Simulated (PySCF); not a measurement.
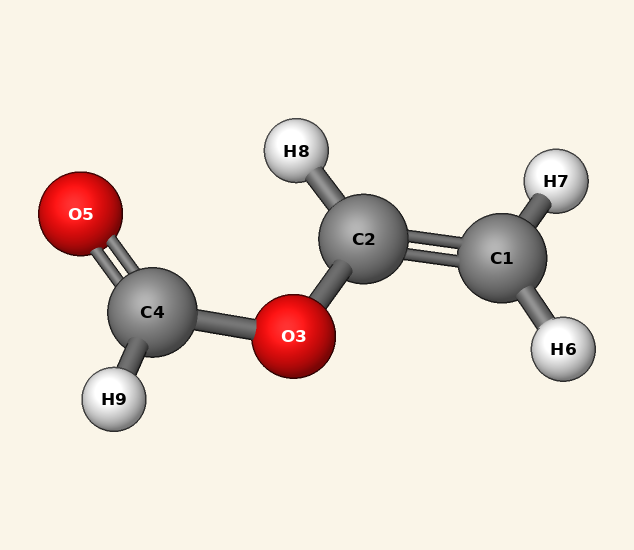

The questions are on Hirshfeld charges. The geometry was computed by an optimisation with PBE0-D3(BJ)/def2-TZVP. No frequency run is at hand to confirm it as a minimum. Method: PBE0/pcSseg-2, gas phase (PySCF 2.14.0).

Q: Which atom carries the highest charge (most positive or least negative)?

A: C4 (0.18 e).

Q: And the lowest?

A: O5 (−0.24 e).

Give the Hirshfeld charges atom by atom.

```json
{"atom": "C1", "value (e)": "−0.12"}
{"atom": "C2", "value (e)": "0.02"}
{"atom": "O3", "value (e)": "−0.09"}
{"atom": "C4", "value (e)": "0.18"}
{"atom": "O5", "value (e)": "−0.24"}
{"atom": "H6", "value (e)": "0.06"}
{"atom": "H7", "value (e)": "0.06"}
{"atom": "H8", "value (e)": "0.06"}
{"atom": "H9", "value (e)": "0.07"}
```

Run time: the PBE0/pcSseg-2 NMR shielding run behind this (9 atoms in its input) needed 20 s (wall time) on one thread of Arm Neoverse V1, with a peak memory of 1 GiB. The host was shared with other jobs.
